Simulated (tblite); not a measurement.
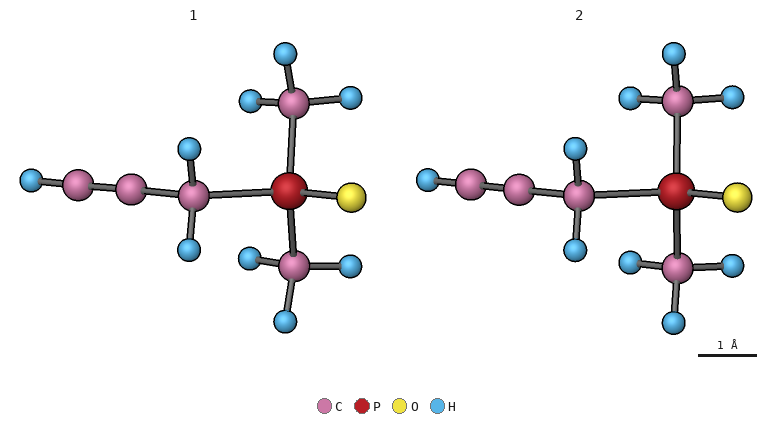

Two geometries of C5H9OP, drawn at one scale. One is the start of a relaxation, the other its converged end. Style: ball-and-stick. Shown face on.

These are results of tblite 0.8.0, GFN2-xTB geometry optimisation, gas phase, not measurements. 

Q: Which of the two is the end point?

A: Structure 2 is the relaxed one. After 45 geometry steps the energy has fallen by 12.9 kJ/mol. The atom that moves furthest after the best rigid fit is an H atom (0.21 Å). Largest moves by element: H 0.21 Å, C 0.13 Å, P 0.02 Å, O 0.01 Å. Some distances before and after: C–P 1.807 → 1.849 Å, C–P 1.791 → 1.832 Å, O–P 1.499 → 1.469 Å, C–H 1.106 → 1.085 Å. Bond angles that change, for instance: C–C–P 115.0° → 112.6°, H–C–H 107.9° → 110.3°.
